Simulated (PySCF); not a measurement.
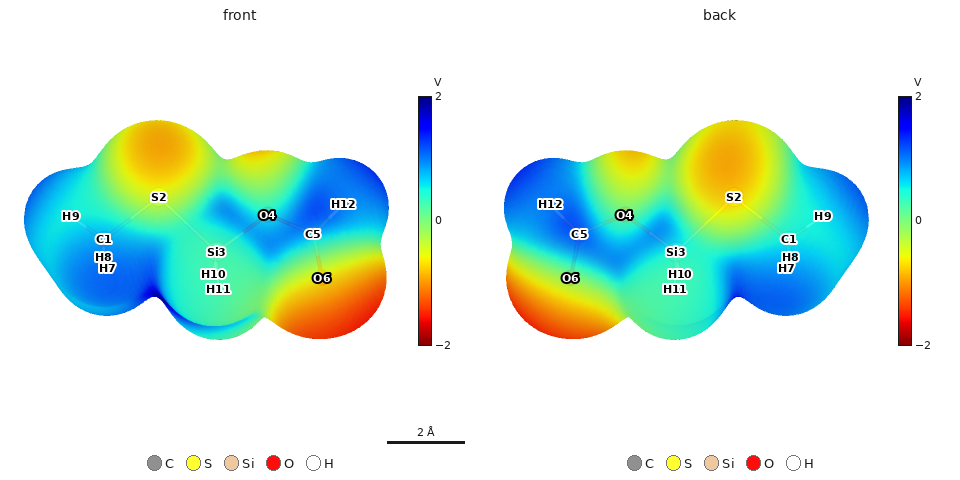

Figure. C2H6O2SSi. The molecular electrostatic potential painted on the density surface at 0.002 e/bohr³, seen from the front and from behind; red is negative and blue positive.

Geometry: GFN2-xTB.

All numbers below come from PBE0/pcSseg-1, SCF density, gas phase, non-relativistic (PySCF 2.14.0).

```yaml
atoms:
  - { symbol: C, position_ang: [2.5415, 0.5964, 0.0050] }
  - { symbol: S, position_ang: [1.0109, 1.1292, 0.8356] }
  - { symbol: Si, position_ang: [-0.3314, -0.2255, -0.0872] }
  - { symbol: O, position_ang: [-1.7498, 0.2254, 0.6463] }
  - { symbol: C, position_ang: [-2.8686, -0.3852, 0.3490] }
  - { symbol: O, position_ang: [-2.9735, -1.2762, -0.4374] }
  - { symbol: H, position_ang: [2.7352, -0.4461, 0.2311] }
  - { symbol: H, position_ang: [2.4445, 0.7389, -1.0655] }
  - { symbol: H, position_ang: [3.3429, 1.2159, 0.3917] }
  - { symbol: H, position_ang: [-0.4222, 0.0012, -1.5227] }
  - { symbol: H, position_ang: [-0.0158, -1.6067, 0.2492] }
  - { symbol: H, position_ang: [-3.7125, 0.0319, 0.9231] }
```

Question: Where is the surface potential most negative and most positive?

Answer: The most negative region (about −1.5 V) lies over O6, the most positive (about +1.7 V) over Si3. O6 is a likely acceptor of a hydrogen bond.

Question: How polar is the molecule by this calculation?

Answer: Its dipole moment is 1.70 D.

Time and hardware: the PBE0/pcSseg-1 NMR shielding run behind this (12 atoms in its input) needed 21 s on one thread of Arm Neoverse V1, with a peak memory of 0.69 GiB. The host was shared, so the time is rough.
